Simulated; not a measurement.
# Which axis? Three views of PdTe

PdTe in the hexagonal space group P6₃mc; a = 4.019 Å and c = 7.733 Å. Cell and atoms were relaxed with PBE.

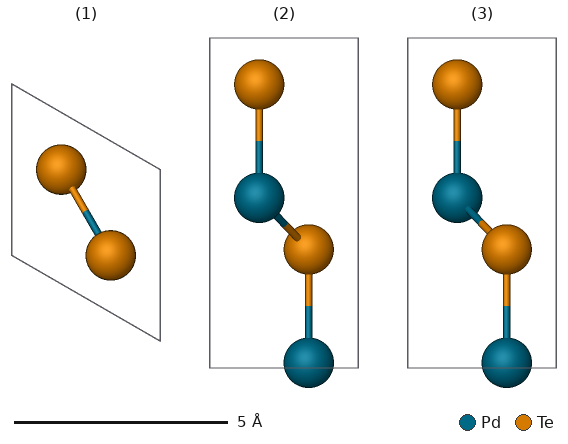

## Exercises

1. Which panel looks down c?

## Answers

1. Panel (1). Down c the outline of a hexagonal cell is a rhombus with angles of 60° and 120°, 4.02 Å on a side. The other two show rectangles of 3.48 by 7.73 Å, since a and b make an angle of 120° and so one of them is seen foreshortened.

Atoms that lie behind one another merge in such a view: the 4 balls drawn show at 4 places down a, 4 places down b and 2 places down c.

This arrangement was built for the calculation; it isn't taken from a measured crystal.

Measured cost: 33 s on 2 threads of Arm Neoverse V2, shared host (cell relaxation, PBE, TePd, 4 atoms, k-mesh 12×12×6, cutoff 420 eV).
